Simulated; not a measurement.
**Run report: GeH2Cl, single-point calculation**

System: GeH2Cl, multiplicity 2.
Method: CAM-B3LYP/def2-TZVPP, UKS.

The geometry comes from this level: PBE0-D4/def2-TZVP.

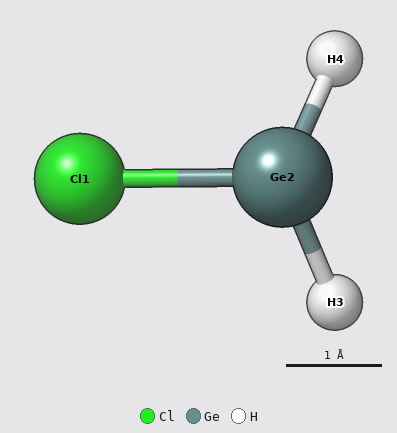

The structure as given in the input (ball-and-stick view, seen on its broad side; atoms are numbered from 1 in the order of the input). Sticks mark near contacts.

## The input
```yaml
crystal:
  periodic: [false, false, false]
  atoms:
    - {symbol: Cl, position_ang: [-1.562900, 0.305200, 0.993500]}
    - {symbol: Ge, position_ang: [0.106700, -0.451100, -0.141600]}
    - {symbol: H, position_ang: [0.072700, 0.259600, -1.514200]}
    - {symbol: H, position_ang: [1.383400, -0.113700, 0.662300]}
basis:
  gaussian: {orbitals: def2-TZVPP}
magnetization: {spin_polarized: true, initial_magnetization: 1}
hamiltonian: {xc: {name: CAM-B3LYP}}
accuracy: high
output: {orbitals: {seedname: orbitals}}
```

Machine: 1 thread of Arm Neoverse V2, 24 GiB of memory available, shared host.

Launch command:
```bash
dft run run.yaml --threads 1 --pin off --max-ram 3480MiB --events-out events.jsonl --progress --plain --runs-dir runs
```

## The program's output
```
Functional definition: CAM-B3LYP
  name "CAM-B3LYP"
  parameter alpha = 0.19
  parameter beta = 0.46
  parameter omega = 0.33/bohr
  parameter ac = 0.81
  exchange = (1 - alpha - beta)*b88_x + beta*b88_x_sr(omega) + alpha*exact_x + beta*exact_x_lr(omega)
  correlation = (1 - ac)*vwn5_c + ac*lyp_c
1798 factors; integrals over basis functions are off by at most 4.5e-9 eV
342 factors; integrals over basis functions are off by at most 1.4e-9 eV
mean field evaluation 1: about -69076.6710 eV, gradient 1.4e1 eV
mean field evaluation 2: about -69076.7537 eV, gradient 1.6e1 eV
mean field evaluation 4: about -69077.2922 eV, gradient 9.2e-1 eV
mean field evaluation 8: about -69077.3362 eV, gradient 4.9e-2 eV
mean field evaluation 16: about -69077.3363 eV, gradient 2.2e-4 eV
mean field -69077.33630867 eV, -2538.5452870433 hartree, gradient 8.5e-8 eV, S^2 0.752299; 0 other end points of the search recorded, 0 dependent functions left out
reference -69077.33632437 eV, -2538.5452876203 hartree; 26, 25 occupied and 92, 93 virtual orbitals, 1798 factors
Total energy: -69077.33632437 eV, -2538.5452876203 hartree
```

## Summary

| quantity | value |
| --- | --- |
| outcome | converged |
| total energy | −2538.545288 hartree |
| basis functions | 118 |
| ⟨S²⟩ | 0.752 |
| SCF solution under orbital rotations | stable |
| HOMO (either spin) | −7.88 eV |
| LUMO (either spin) | −2.38 eV |
| wall time | 14 s |
| peak memory | 0.53 GiB |
